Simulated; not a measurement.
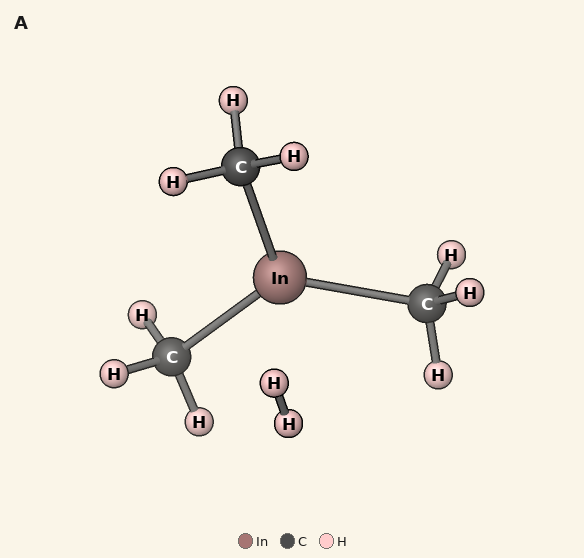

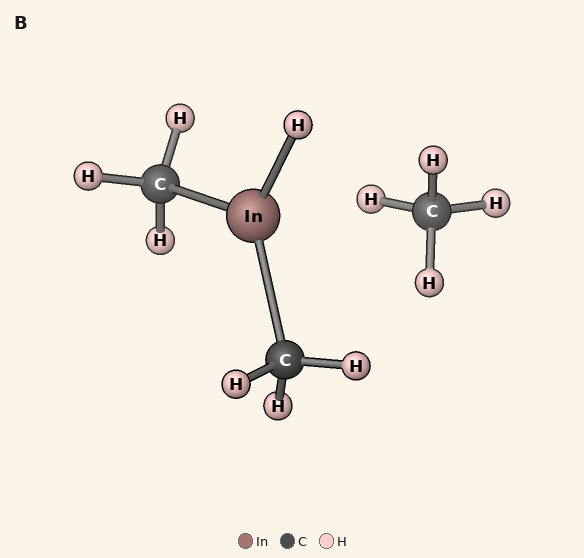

2 stationary structures of one formula. Geometries: PBE0-D4/def2-TZVP. Electronic energies: PBE0-D4/def2-TZVPP, without zero-point energy. Each is one conformer, not always the lowest.

> Which structure is the most stable?

B is lowest (a minimum); A lies 0.558 eV above it (a minimum).

Give E(B) − E(A) in eV at these levels too: RHF-CCSD(T) (frozen core)/def2-TZVPP; r2SCAN0-D4/def2-TZVPP; B97M-V/def2-TZVPP; BHLYP-D4/def2-TZVPP; BLYP-D4/def2-TZVPP; PBE-D4/def2-SVP; RHF-CCSD(T) (frozen core)/def2-SVP; ωB97M-V/def2-SVP.

```
                               level  E(B) − E(A) (eV)
RHF-CCSD(T) (frozen core)/def2-TZVPP            −0.514
               r2SCAN0-D4/def2-TZVPP            −0.579
                   B97M-V/def2-TZVPP            −0.720
                 BHLYP-D4/def2-TZVPP            −0.625
                  BLYP-D4/def2-TZVPP            −0.523
                     PBE-D4/def2-SVP            −0.587
  RHF-CCSD(T) (frozen core)/def2-SVP            −0.650
                    ωB97M-V/def2-SVP            −0.624
```

Timing: 18 timed runs behind this (inputs of 15 atoms) needed 0.55 s to 3.7 min of wall time each (median 2.8 s), on 8 threads of Arm Neoverse V2. Among them: PBE-D4/def2-SVP (2 runs), 0.55 to 0.65 s each; CCSD(T)/def2-TZVPP (2 runs), 3.7 min each. Each time covers all that its run computed. The hosts were shared with other jobs. The program was a development build.
